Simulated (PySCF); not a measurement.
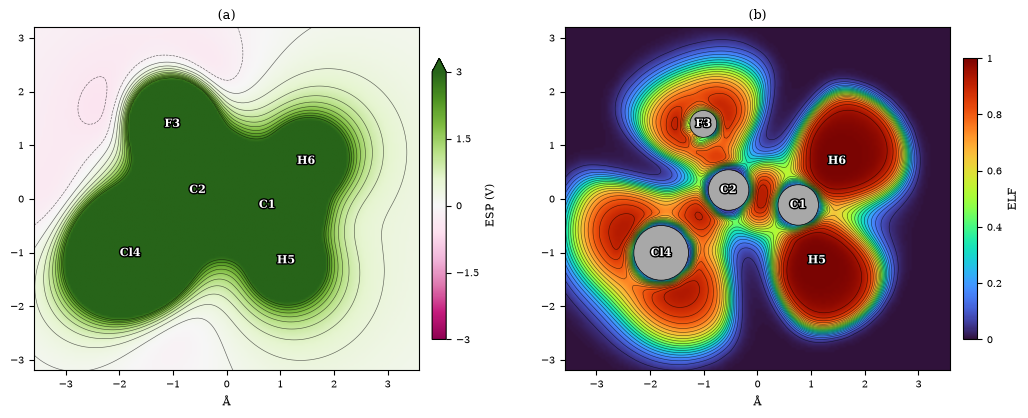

Figure. C2H2ClF (SMILES C=C(F)Cl). (a) electrostatic potential; (b) electron localisation function on the molecular plane. Grey discs cover the atomic cores in the ELF map.

Geometry: PBE0-D3(BJ)/def2-SVP.

All numbers below come from PySCF, DFT single point, gas phase, functional wB97X.

```xyz
6

C    -0.7669   -0.0213   -0.0393
C     0.5535    0.0992    0.0203
F     1.1672    1.2648    0.0827
Cl    1.6614   -1.2135    0.0262
H    -1.2316   -1.0039   -0.0894
H    -1.3830    0.8786   -0.0369
```

> What does the map show?

The section cuts through C, F, Cl and H sites.
C–F (1.32 Å): the ELF peaks at about 0.85 between the atoms: a polar covalent bond.
C–C (1.33 Å): the ELF peaks at about 0.90 between the atoms (a multiple bond).
C–Cl (1.72 Å): the ELF peaks at about 0.90 between the atoms (localised, covalent bonding).
C–H (1.09 Å): the ELF climbs to about 1 towards the hydrogen, as it does in any bond to H (an ordinary covalent bond to hydrogen).
The ELF also peaks beside Cl4 and F3, away from the bonds: lone-pair regions.
Outside the dense part of the molecule the potential is most negative (−0.5 V) near F3.

Cost: the PySCF run behind this (6 atoms in its input) took 4.9 s (wall time) on one thread of Arm Neoverse V1, with a peak memory of 0.55 GiB. The host was shared with other jobs, which can slow a run.
